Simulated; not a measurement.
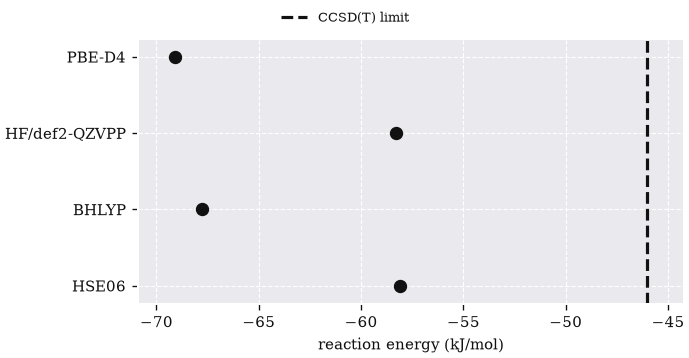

Electronic reaction energy of CH₅FSSn ([CH3][SnH]([F])[SH]) → CH₄ (C) + SnHSF ([F][Sn][SH]) [singlet] (SMILES in brackets) at several levels (functionals in def2-TZVPP unless a basis is named), isolated molecules at PBE0-D4 triple-zeta geometries, minima by their frequencies, no zero-point or thermal terms. The line is frozen-core CCSD(T) at the basis limit (MP2 extrapolated from triple and quadruple zeta, plus CCSD(T) less MP2 in a smaller set). No dispersion term is added to BHLYP and HSE06. Core potentials past Kr.

Q: What range do the values span, the line included?

A: From −69.1 kJ/mol (PBE-D4) to −46.0 kJ/mol (CCSD(T) limit).

Q: Give the values.

A:
| level | kJ/mol | less CCSD(T) limit |
| --- | --- | --- |
| PBE-D4 | −69.1 | −23.0 |
| HF/def2-QZVPP | −58.3 | −12.3 |
| BHLYP | −67.8 | −21.7 |
| HSE06 | −58.1 | −12.0 |
| CCSD(T) limit | −46.0 | 0.0 |

Note: outer-core shells are correlated without core-valence functions, which makes the correlated values less sure; spin-orbit coupling is left out, and with Sn it can shift these values.
